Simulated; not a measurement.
# Sr2Mg: a trial structure relaxed, part 2 of 3

Aim: relax Sr2Mg from this start, TbCd2 type (P6/mmm, No. 191), and see where it ends.

DFT PBE, scalar-relativistic, plane waves, PAW. Earlier steps stand in the parts before.

## 3. Relaxing cell and atoms

File input.yaml:

```yaml
crystal:
  lattice:
    - [5.9026554026, 0.0, 0.0]
    - [-2.9513277014, 5.1118495285, 0.0]
    - [0.0, 0.0, 4.1517164972]
  atoms:
    - { symbol: Sr, position: [0.3333333333, 0.6666666667, 0.5] }
    - { symbol: Sr, position: [0.6666666667, 0.3333333333, 0.5] }
    - { symbol: Mg, position: [0.0, 0.0, 0.0] }
basis:
  ecutwfc: 420
kpoints:
  mp_grid: { grid: [12, 12, 12] }
hamiltonian:
  xc: pbe
scf:
  occupations: { method: gaussian, width: 0.1 }
output:
  forces: true
  stress: true
  eigenvalues: true
  write_density: true
  write_potential: true
  elf: true
  volumetric_format: npy
relax:
  adjacent_minimum: "off"
  f_tol: 0.01
  max_steps: 80
  cell: { stress_tol: 0.05 }
```

Run with:

```console
> dft run input.yaml --threads 1 --pin off --max-ram 2560MiB --backend cpu --events-out ev --progress --plain --runs-dir out
```

Log:

```text
Warning: RAYON_NUM_THREADS=1 ignored (pool sized by the plan → 1); use --threads N
Engine: dft, aarch64-unknown-linux-gnu
Pseudopotentials: kind: paw
Pseudopotential: Sr, paw, valence charge 10, recommended cutoff 420 eV (normal), Sr.paw
Pseudopotential: Mg, paw, valence charge 10, recommended cutoff 420 eV (normal), Mg.paw
Functional definition: PBE
  parameter kappa = 0.804
  parameter beta = 0.06672455060314922
  exchange = pbe_x(kappa = kappa, mu = beta*pi^2/3)
  correlation = pbe_c(beta = beta)
Crystal: 3 atoms, lattice volume = 125.272 Å³
Basis set: ecut = 420 eV, 2365 PW (Γ), exchange–correlation on 80×80×60 points (8 copies of the dense FFT grid, shifted against one another)
Bands: 19, of which v1, the nominal top of the filled ones, is band 15 counted from 1 (14 counted from 0)
Symmetry: 24 space group operations
Space group: P6/mmm (ITA 191), of the structure as read, at distance tolerance 5.0e-5 Å
k-points: 133 of 1728
Non-local potential: Sr, projectors of the file, l = 0: 3, l = 1: 2, l = 2: 2
Non-local potential: Mg, projectors of the file, l = 0: 3, l = 1: 2, l = 2: 1
PAW form: soft (Blöchl's): semilocal exchange-correlation on the pseudo side does not see the compensation charge
PAW one-centre angular grid: Sr, 110 points (default); XC on 64 Gauss nodes
PAW one-centre angular grid: Mg, 110 points (default); XC on 64 Gauss nodes
Initial density: superposition of atomic densities (neutral atoms: chi_scale 0, normalization atom), corrected by the library's trained network
Initial wavefunctions: pseudopotential atomic-orbital guess
Functional: x = pbe(κ = 0.804, μ = 0.2195149727645171), c = pbe(β = 0.06672455060314922)
SCF iter   1: F=—  HF=-9011.495623 eV  |F-HF|=—  |Δ(HF+E_count)|=         —  Δρ=1.70e-3  dr2=9.18e-3  ethr=1.77e-3  ⟨swp⟩=8.8  Hψ=15365  notcnv=0
preconditioner: auto → Kerker (q_TF=auto, 2.150 Å⁻¹)  [metal: Δε(μ)=0.014 eV  Ē_g=2.619 eV  σ=0.100 eV  W_gap=0.08  n_scr=26 (ndim 8)  ℏωp=8.1 eV  f_vac=0.000  D(μ)=3.14/eV (n_scr^D=20)]
SCF iter   2: F=—  HF=-9011.495446 eV  |F-HF|=—  |Δ(HF+E_count)|=   1.77e-4  Δρ=1.05e-3  dr2=4.02e-3  ethr=3.06e-5  ⟨swp⟩=2.3  Hψ=5276  notcnv=0  defer=1
SCF iter   3: F=—  HF=-9011.494713 eV  |F-HF|=—  |Δ(HF+E_count)|=   7.33e-4  Δρ=3.70e-4  dr2=2.53e-4  ethr=1.34e-5  ⟨swp⟩=2.0  Hψ=2979  notcnv=0  defer=1
SCF iter   4: F=—  HF=-9011.494663 eV  |F-HF|=—  |Δ(HF+E_count)|=   5.06e-5  Δρ=1.61e-4  dr2=2.21e-5  ethr=8.42e-7  ⟨swp⟩=2.2  Hψ=4424  notcnv=0  defer=1
SCF iter   5: F=—  HF=-9011.494648 eV  |F-HF|=—  |Δ(HF+E_count)|=   1.45e-5  Δρ=3.57e-5  dr2=2.36e-6  ethr=7.37e-8  ⟨swp⟩=2.5  Hψ=4170  notcnv=0  defer=1
SCF iter   6: F=—  HF=-9011.494648 eV  |F-HF|=—  |Δ(HF+E_count)|=   1.34e-7  Δρ=1.29e-5  dr2=3.93e-7  ethr=7.86e-9  ⟨swp⟩=2.7  Hψ=4429  notcnv=0  defer=1
SCF iter   7: F=-9011.494648 eV  HF=-9011.494648 eV  |F-HF|=7.80e-9  |Δ(HF+E_count)|=   4.00e-8  Δρ=3.88e-6  dr2=1.53e-8  ethr=3.33e-10  ⟨swp⟩=12.4  Hψ=21560  notcnv=0
SCF 1 converged in 7 iterations: F = -9011.494648 eV  dr2 = 1.53e-8
relax step   1: F+E_penalty+E_count = -9011.49464814 eV  Δ(F+E_penalty+E_count) = +0.000e0 eV  max|allowed force component| = 1.850e-17 eV/Å  Δτ_max = 0.0000 Å  P = -0.181 GPa  Ω = 125.272 Å³  (7 SCF iters, dr2 threshold 1.00e-7 eV, accepted)
Crystal: 3 atoms, lattice volume = 123.899 Å³
Basis set: ecut = 420 eV, 2407 PW (Γ), exchange–correlation on 80×80×60 points (8 copies of the dense FFT grid, shifted against one another)
Initial density: handed on by an earlier stage of this run
Initial wavefunctions: those handed on with the density
iter 1 solved again at ethr=4.51e-5 eV; its pass at ethr=3.10e-3 eV (dr2=1.35e-2 eV) is discarded
SCF iter   1: F=—  HF=-9011.673359 eV  |F-HF|=—  |Δ(HF+E_count)|=         —  Δρ=1.97e-3  dr2=1.43e-2  ethr=4.51e-5  ⟨swp⟩=2.6  Hψ=19411  notcnv=0
preconditioner: auto → Kerker (q_TF=auto, 2.154 Å⁻¹)  [metal: Δε(μ)=0.015 eV  Ē_g=2.632 eV  σ=0.100 eV  W_gap=0.08  n_scr=26 (ndim 8)  ℏωp=8.2 eV  f_vac=0.000  D(μ)=3.42/eV (n_scr^D=26)]
SCF iter   2: F=—  HF=-9011.671572 eV  |F-HF|=—  |Δ(HF+E_count)|=   1.79e-3  Δρ=1.31e-3  dr2=6.60e-3  ethr=4.51e-5  ⟨swp⟩=1.0  Hψ=2530  notcnv=0
SCF iter   3: F=—  HF=-9011.669970 eV  |F-HF|=—  |Δ(HF+E_count)|=   1.60e-3  Δρ=1.96e-4  dr2=9.15e-5  ethr=2.20e-5  ⟨swp⟩=2.0  Hψ=2993  notcnv=0
SCF iter   4: F=—  HF=-9011.669943 eV  |F-HF|=—  |Δ(HF+E_count)|=   2.72e-5  Δρ=6.19e-5  dr2=5.41e-6  ethr=3.05e-7  ⟨swp⟩=2.3  Hψ=4408  notcnv=0
SCF iter   5: F=-9011.669942 eV  HF=-9011.669942 eV  |F-HF|=1.02e-7  |Δ(HF+E_count)|=   1.29e-6  Δρ=1.33e-5  dr2=2.46e-7  ethr=1.00e-9  ⟨swp⟩=11.8  Hψ=24904  notcnv=0
SCF 2 converged in 5 iterations: F = -9011.669942 eV  dr2 = 2.46e-7
relax step   2: F+E_penalty+E_count = -9011.66994176 eV  Δ(F+E_penalty+E_count) = -1.753e-1 eV  max|allowed force component| = 1.850e-17 eV/Å  Δτ_max = 0.0000 Å  P = -0.130 GPa  Ω = 123.899 Å³  energy of the carried Pulay correction = +1.145e-5 eV  (5 SCF iters, dr2 threshold 3.00e-7 eV, accepted)
Crystal: 3 atoms, lattice volume = 121.858 Å³
Basis set: ecut = 420 eV, 2359 PW (Γ), exchange–correlation on 80×80×60 points (8 copies of the dense FFT grid, shifted against one another)
iter 1 solved again at ethr=1.28e-5 eV; its pass at ethr=3.10e-3 eV (dr2=3.85e-3 eV) is discarded
SCF iter   1: F=—  HF=-9011.766092 eV  |F-HF|=—  |Δ(HF+E_count)|=         —  Δρ=1.40e-3  dr2=4.40e-3  ethr=1.28e-5  ⟨swp⟩=2.8  Hψ=20443  notcnv=0
preconditioner: auto → Kerker (q_TF=auto, 2.160 Å⁻¹)  [metal: Δε(μ)=0.017 eV  Ē_g=2.653 eV  σ=0.100 eV  W_gap=0.10  n_scr=26 (ndim 8)  ℏωp=8.2 eV  f_vac=0.000  D(μ)=3.42/eV (n_scr^D=26)]
SCF iter   2: F=—  HF=-9011.765759 eV  |F-HF|=—  |Δ(HF+E_count)|=   3.34e-4  Δρ=8.85e-4  dr2=1.88e-3  ethr=1.28e-5  ⟨swp⟩=1.0  Hψ=2528  notcnv=0
SCF iter   3: F=—  HF=-9011.765540 eV  |F-HF|=—  |Δ(HF+E_count)|=   2.19e-4  Δρ=1.24e-4  dr2=2.80e-5  ethr=6.26e-6  ⟨swp⟩=2.0  Hψ=2928  notcnv=0
SCF iter   4: F=—  HF=-9011.765532 eV  |F-HF|=—  |Δ(HF+E_count)|=   7.95e-6  Δρ=4.68e-5  dr2=2.80e-6  ethr=9.32e-8  ⟨swp⟩=2.8  Hψ=4605  notcnv=0
SCF iter   5: F=-9011.765531 eV  HF=-9011.765531 eV  |F-HF|=6.84e-8  |Δ(HF+E_count)|=   8.67e-7  Δρ=1.37e-5  dr2=1.45e-7  ethr=1.00e-9  ⟨swp⟩=13.3  Hψ=24161  notcnv=0
SCF 3 converged in 5 iterations: F = -9011.765531 eV  dr2 = 1.45e-7
  Residual-converged pass: ⟨swp⟩=1.0  Hψ=3063  notcnv=0  max |occ|·‖R‖ = 7.1e-9 eV (tolerance 1.0e-8 eV)  dr2=1.45e-7  dr2_onsite=4.07e-8  max |Δocc| = 2.3e-10
relax step   3: F+E_penalty+E_count = -9011.76553095 eV  Δ(F+E_penalty+E_count) = -9.559e-2 eV  max|allowed force component| = 1.218e-16 eV/Å  Δτ_max = 0.0000 Å  P = +0.005 GPa  Ω = 121.858 Å³  energy of the carried Pulay correction = +3.506e-5 eV  (5 SCF iters, dr2 threshold 3.00e-7 eV, accepted)
Crystal: 3 atoms, lattice volume = 121.211 Å³
Basis set: ecut = 420 eV, 2335 PW (Γ), exchange–correlation on 80×80×60 points (8 copies of the dense FFT grid, shifted against one another)
iter 1 solved again at ethr=1.80e-6 eV; its pass at ethr=3.10e-3 eV (dr2=5.41e-4 eV) is discarded
SCF iter   1: F=—  HF=-9011.770542 eV  |F-HF|=—  |Δ(HF+E_count)|=         —  Δρ=5.12e-4  dr2=6.34e-4  ethr=1.80e-6  ⟨swp⟩=2.6  Hψ=19833  notcnv=0
preconditioner: auto → Kerker (q_TF=auto, 2.162 Å⁻¹)  [metal: Δε(μ)=0.009 eV  Ē_g=2.656 eV  σ=0.100 eV  W_gap=0.05  n_scr=26 (ndim 8)  ℏωp=8.3 eV  f_vac=0.000  D(μ)=4.13/eV (n_scr^D=32)]
SCF iter   2: F=—  HF=-9011.770489 eV  |F-HF|=—  |Δ(HF+E_count)|=   5.28e-5  Δρ=3.12e-4  dr2=2.46e-4  ethr=1.80e-6  ⟨swp⟩=1.1  Hψ=2541  notcnv=0
SCF iter   3: F=—  HF=-9011.770446 eV  |F-HF|=—  |Δ(HF+E_count)|=   4.31e-5  Δρ=3.88e-5  dr2=2.67e-6  ethr=8.19e-7  ⟨swp⟩=2.0  Hψ=2989  notcnv=0
SCF iter   4: F=—  HF=-9011.770447 eV  |F-HF|=—  |Δ(HF+E_count)|=   6.60e-7  Δρ=1.91e-5  dr2=4.73e-7  ethr=1.00e-9  ⟨swp⟩=13.7  Hψ=24788  notcnv=0
SCF iter   5: F=-9011.770447 eV  HF=-9011.770447 eV  |F-HF|=3.95e-9  |Δ(HF+E_count)|=   1.30e-7  Δρ=5.01e-6  dr2=1.64e-8  ethr=1.00e-9  ⟨swp⟩=9.6  Hψ=18458  notcnv=0
SCF 4 converged in 5 iterations: F = -9011.770447 eV  dr2 = 1.64e-8
relax step   4: F+E_penalty+E_count = -9011.77044679 eV  Δ(F+E_penalty+E_count) = -4.916e-3 eV  max|allowed force component| = 2.621e-17 eV/Å  Δτ_max = 0.0000 Å  P = +0.063 GPa  Ω = 121.211 Å³  energy of the carried Pulay correction = +4.248e-5 eV  (5 SCF iters, dr2 threshold 3.00e-7 eV, accepted)
Crystal: 3 atoms, lattice volume = 121.676 Å³
Basis set: ecut = 420 eV, 2347 PW (Γ), exchange–correlation on 80×80×60 points (8 copies of the dense FFT grid, shifted against one another)
iter 1 solved again at ethr=2.51e-7 eV; its pass at ethr=3.10e-3 eV (dr2=7.52e-5 eV) is discarded
SCF iter   1: F=—  HF=-9011.770710 eV  |F-HF|=—  |Δ(HF+E_count)|=         —  Δρ=1.04e-4  dr2=4.60e-5  ethr=2.51e-7  ⟨swp⟩=3.1  Hψ=17317  notcnv=0
preconditioner: auto → Kerker (q_TF=auto, 2.160 Å⁻¹)  [metal: Δε(μ)=0.012 eV  Ē_g=2.658 eV  σ=0.100 eV  W_gap=0.07  n_scr=26 (ndim 8)  ℏωp=8.2 eV  f_vac=0.000  D(μ)=4.06/eV (n_scr^D=32)]
SCF iter   2: F=—  HF=-9011.770689 eV  |F-HF|=—  |Δ(HF+E_count)|=   2.12e-5  Δρ=6.47e-5  dr2=1.88e-5  ethr=1.53e-7  ⟨swp⟩=1.2  Hψ=2554  notcnv=0
SCF iter   3: F=—  HF=-9011.770685 eV  |F-HF|=—  |Δ(HF+E_count)|=   4.15e-6  Δρ=1.00e-5  dr2=2.17e-7  ethr=6.27e-8  ⟨swp⟩=2.0  Hψ=2953  notcnv=0
SCF iter   4: F=-9011.770685 eV  HF=-9011.770685 eV  |F-HF|=9.88e-9  |Δ(HF+E_count)|=   5.85e-8  Δρ=4.85e-6  dr2=3.67e-8  ethr=2.60e-10  ⟨swp⟩=11.7  Hψ=21933  notcnv=0
SCF 5 converged in 4 iterations: F = -9011.770685 eV  dr2 = 3.67e-8
relax step   5: F+E_penalty+E_count = -9011.77068493 eV  Δ(F+E_penalty+E_count) = -2.381e-4 eV  max|allowed force component| = 3.547e-17 eV/Å  Δτ_max = 0.0000 Å  P = +0.008 GPa  Ω = 121.676 Å³  energy of the carried Pulay correction = +3.476e-5 eV  (4 SCF iters, dr2 threshold 7.80e-8 eV, accepted)
Crystal: 3 atoms, lattice volume = 121.753 Å³
iter 1 solved again at ethr=4.22e-8 eV; its pass at ethr=3.10e-3 eV (dr2=1.27e-5 eV) is discarded
SCF iter   1: F=—  HF=-9011.770726 eV  |F-HF|=—  |Δ(HF+E_count)|=         —  Δρ=3.34e-5  dr2=3.95e-6  ethr=4.22e-8  ⟨swp⟩=3.0  Hψ=17789  notcnv=0
preconditioner: auto → Kerker (q_TF=auto, 2.160 Å⁻¹)  [metal: Δε(μ)=0.016 eV  Ē_g=2.656 eV  σ=0.100 eV  W_gap=0.09  n_scr=26 (ndim 8)  ℏωp=8.2 eV  f_vac=0.000  D(μ)=4.02/eV (n_scr^D=32)]
SCF iter   2: F=—  HF=-9011.770711 eV  |F-HF|=—  |Δ(HF+E_count)|=   1.43e-5  Δρ=2.13e-5  dr2=1.59e-6  ethr=1.32e-8  ⟨swp⟩=1.2  Hψ=2552  notcnv=0
SCF iter   3: F=—  HF=-9011.770711 eV  |F-HF|=—  |Δ(HF+E_count)|=   2.88e-7  Δρ=3.51e-6  dr2=2.59e-8  ethr=5.31e-9  ⟨swp⟩=2.0  Hψ=2946  notcnv=0
SCF iter   4: F=-9011.770711 eV  HF=-9011.770711 eV  |F-HF|=2.60e-9  |Δ(HF+E_count)|=   4.98e-9  Δρ=1.68e-6  dr2=3.61e-9  ethr=2.36e-11  ⟨swp⟩=10.1  Hψ=18469  notcnv=0
SCF 6 converged in 4 iterations: F = -9011.770711 eV  dr2 = 3.61e-9
relax step   6: F+E_penalty+E_count = -9011.77071108 eV  Δ(F+E_penalty+E_count) = -2.615e-5 eV  max|allowed force component| = 8.327e-17 eV/Å  Δτ_max = 0.0000 Å  P = +0.000 GPa  Ω = 121.753 Å³  energy of the carried Pulay correction = +3.364e-5 eV  (4 SCF iters, dr2 threshold 7.08e-9 eV, accepted)
Basis set: ecut = 420 eV, 2347 PW (Γ), exchange–correlation on 90×90×50 points (8 copies of the dense FFT grid, shifted against one another)
Initial wavefunctions: pseudopotential atomic-orbital guess (no wavefunctions were taken with the density)
iter 1 solved again at ethr=1.38e-7 eV; its pass at ethr=3.10e-3 eV (dr2=4.14e-5 eV) is discarded
SCF iter   1: F=—  HF=-9011.770715 eV  |F-HF|=—  |Δ(HF+E_count)|=         —  Δρ=4.27e-5  dr2=1.65e-7  ethr=1.38e-7  ⟨swp⟩=4.2  Hψ=24152  notcnv=0
preconditioner: auto → Kerker (q_TF=auto, 2.160 Å⁻¹)  [metal: Δε(μ)=0.016 eV  Ē_g=2.656 eV  σ=0.100 eV  W_gap=0.09  n_scr=26 (ndim 8)  ℏωp=8.2 eV  f_vac=0.000  D(μ)=4.03/eV (n_scr^D=32)]
SCF iter   2: F=—  HF=-9011.770751 eV  |F-HF|=—  |Δ(HF+E_count)|=   3.55e-5  Δρ=2.22e-5  dr2=4.62e-8  ethr=5.49e-10  ⟨swp⟩=2.4  Hψ=4679  notcnv=0
SCF iter   3: F=—  HF=-9011.770753 eV  |F-HF|=—  |Δ(HF+E_count)|=   1.82e-6  Δρ=7.28e-7  dr2=5.13e-10  ethr=1.54e-10  ⟨swp⟩=2.3  Hψ=4112  notcnv=0
SCF iter   4: F=—  HF=-9011.770753 eV  |F-HF|=—  |Δ(HF+E_count)|=  2.42e-10  Δρ=2.42e-7  dr2=1.41e-10  ethr=1.00e-12  ⟨swp⟩=9.5  Hψ=16694  notcnv=0
SCF iter   5: F=-9011.770753 eV  HF=-9011.770753 eV  |F-HF|=0.00e0  |Δ(HF+E_count)|=  1.82e-12  Δρ=6.21e-8  dr2=7.26e-12  ethr=1.00e-12  ⟨swp⟩=5.7  Hψ=12987  notcnv=0
SCF 7 converged in 5 iterations: F = -9011.770753 eV  dr2 = 7.26e-12
relax step   7: F+E_penalty+E_count = -9011.77075261 eV  Δ(F+E_penalty+E_count) = -4.153e-5 eV  max|allowed force component| = 9.252e-17 eV/Å  Δτ_max = 0.0000 Å  P = +0.001 GPa  Ω = 121.753 Å³  stress off target by 3.10e-3 GPa  SCF on the basis re-selected at this cell (its energy is not comparable with the rows above)  (5 SCF iters)
basis re-selected at this cell: Δ(F+E_penalty+E_count) = -4.153e-5 eV, ΔP = +0.000 GPa vs the last step (what re-selecting the basis moved, of the pressure what is left beyond the Pulay correction that the steps carried, after the strain that the cell walked since its last selection, with what the two solves' SCF thresholds leave and, on support functions, any second-order correction that the steps lacked; it is no measure of the basis error at this ecutwfc). The dense FFT grid was sized anew with the basis: this SCF ran on 45×45×25 points, the steps before it on 40×40×30, so part of this shift can come from that change (see relax.cell in the input reference). This SCF's stress stands 3.10e-3 GPa from its target on what of the cell is left free (relax.cell.stress_tol is 5.00e-2 GPa) and its largest allowed force component is 9.25e-17 eV/Å (relax.f_tol is 1.00e-2 eV/Å): within both
SCF converged after 5 iterations
Free energy (F): -9011.770753 eV
Harris-Foulkes:  -9011.770753 eV  (|F-HF|=0.00e0)
Internal energy: -9011.750623 eV  (E = F + TS)
E sigma→0 (E₀):  -9011.760688 eV
Entropy (-TS):   -0.020130 eV (-6.710 meV/atom)
Fermi energy:    5.543719 eV
--- Per-component energies (eV) ---
  E_band       = -615.711769
  E_kinetic    = 560.117040
  E_local      = -3202.256859  (includes V_loc(G=0)·N_el)
  E_nonlocal   = 500.712036
  E_hartree    = 996.297163
  E_xc         = -371.655451
  E_vxc        = -356.251042  (∫ρ·V_xc dr)
  E_paw        = -5682.399439  (= ΣΔE_a)
  E_vpaw       = -110.627271  (= ΣTr[D̂ρ^β])
  E_aug_tail   = -0.000005  (compensation charges beyond the density's cutoff)
  E_ewald      = -1812.565106
  E_smearing   = -0.020130  (= −TS)
  E_closure    = 0.000000  (closes the sum)
  Σ components = -9011.770753   (vs F -9011.770753, Δ=0.00e0)
--- Forces (eV/Å), atoms counted from 1 ---
  atom   1  Sr    -0.00000000    -0.00000000    -0.00000000
  atom   2  Sr     0.00000000     0.00000000     0.00000000
  atom   3  Mg     0.00000000     0.00000000     0.00000000
  max |Σ_I F_I| component: 1.39e-17 eV/Å
--- Stress (GPa, compression-positive) ---
       -0.000650       0.000000      -0.000000
        0.000000      -0.000650      -0.000000
       -0.000000       0.000000       0.003105
  P = ⅓ Tr σ = 0.0006 GPa (0.006 kbar)
--- Band table (eV; the first three rows and the last of 133) ---
  k-point 0: bands = ["-70.4736", "-37.2384", "-37.2217", "-37.2217", "-30.7941", "-30.7242", "-12.9944", "-12.9944", "-12.6260", "-12.6260", "-12.5763", "-12.4961", "1.2501", "5.3548", "5.3548", "5.7563", "6.5745", "6.8387", "6.8387"]
  k-point 1: bands = ["-70.4736", "-37.2385", "-37.2217", "-37.2217", "-30.7921", "-30.7223", "-12.9909", "-12.9909", "-12.6234", "-12.6234", "-12.6053", "-12.5222", "1.3421", "5.4082", "5.4082", "5.8739", "6.7579", "6.7888", "6.7888"]
  k-point 2: bands = ["-70.4735", "-37.2390", "-37.2217", "-37.2217", "-30.7866", "-30.7171", "-12.9812", "-12.9812", "-12.6836", "-12.6162", "-12.6162", "-12.5927", "1.6112", "5.5665", "5.5665", "6.1738", "6.6322", "6.6322", "7.2955"]
  k-point 132: bands = ["-70.4735", "-37.2409", "-37.2215", "-37.2215", "-30.7299", "-30.7299", "-12.9871", "-12.9304", "-12.9304", "-12.7663", "-12.7663", "-12.5380", "4.0198", "5.1351", "5.3759", "5.3759", "6.5387", "6.5387", "7.9963"]
--- Relaxed structure (6 steps of the walk, 6 accepted, 1 SCFs on fresh bases) ---
  F+E_penalty+E_count = -9011.77075261 eV   max|allowed force component| = 9.252e-17 eV/Å   (the final SCF, on the basis selected at the relaxed cell)
  cell:  # Å, volume = 121.7530 Å³
    - [6.167621566432275, 6.032672437052741e-11, -6.93478756235927e-29]
    - [-3.083810783268382, 5.34131695742896, -6.1401020645957196e-18]
    - [1.5980257816248044e-34, -4.986837522162935e-18, 3.6958441480037783]
  atoms:
    - { symbol: Sr, position: [0.3333333333333333, 0.6666666666666666, 0.5] }
    - { symbol: Sr, position: [0.6666666666666667, 0.3333333333333333, 0.5] }
    - { symbol: Mg, position: [3.6373655993615213e-34, 2.7838226237842605e-34, -7.418412301374843e-68] }
```

Run time: 2.6 min. Hardware: 1 thread of Arm Neoverse V1, shared host; peak memory 0.54 GiB.

Step by step:

```csv
step,E - E(step 1) (eV/cell),largest force component (eV/Å),pressure (GPa),volume (Å³)
1,0.0000,0.0000,-0.18,125.27
2,-0.1753,0.0000,-0.13,123.90
3,-0.2709,0.0000,0.01,121.86
4,-0.2758,0.0000,0.06,121.21
5,-0.2760,0.0000,0.01,121.68
6,-0.2761,0.0000,0.00,121.75
7,-0.2761,0.0000,0.00,121.75
```

Step 1 is the start. Step 7 repeats the geometry before it on a plane-wave basis chosen anew for that cell, so its energy need not be comparable with the rows above.

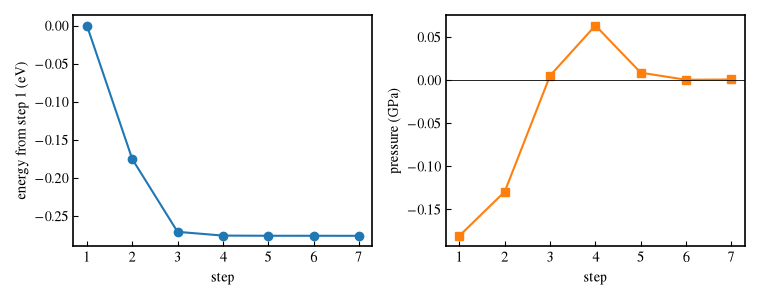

Energy and pressure along the relaxation.

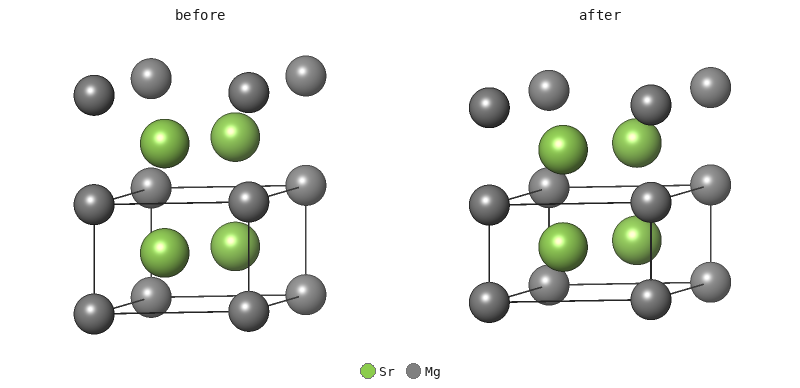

Before and after, at one scale.

|  | before | after | change |
| --- | --- | --- | --- |
| a (Å) | 5.903 | 6.168 | +4.5 % |
| b (Å) | 5.903 | 6.168 | +4.5 % |
| c (Å) | 4.152 | 3.696 | -11.0 % |
| volume (Å³/atom) | 41.76 | 40.58 | -2.8 % |
| shortest distance (Å) | 3.408 | 3.561 | +4.5 % |
| space group (0.01 Å) | P6/mmm | P6/mmm | same |

The run keeps the 24 symmetry operations of the start, so it could not have lowered the symmetry.

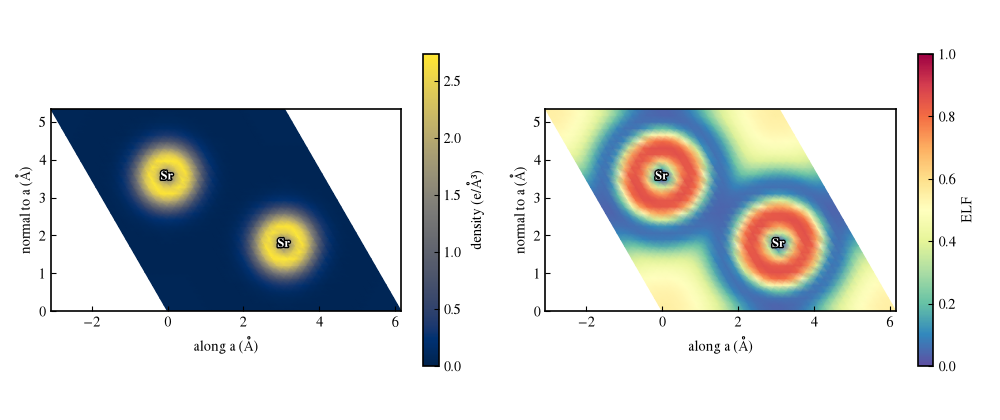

Density (left) and ELF (right) in a lattice plane of the grid's cell (edges 6.17 and 6.17 Å, at 0.500 of the third edge), which holds Sr. Only atoms in the plane are labelled. Both are smooth fields of the valence electrons: close to the nuclei they are not physical.

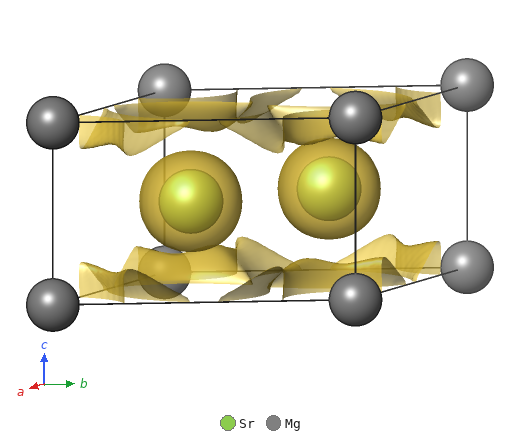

Surface of ELF = 0.64, drawn in one cell.

Maxima of ELF outside the ion cores: 0.70 between the atoms, 1.8 Å from Mg.

(Part 2 of 3 ends here.)
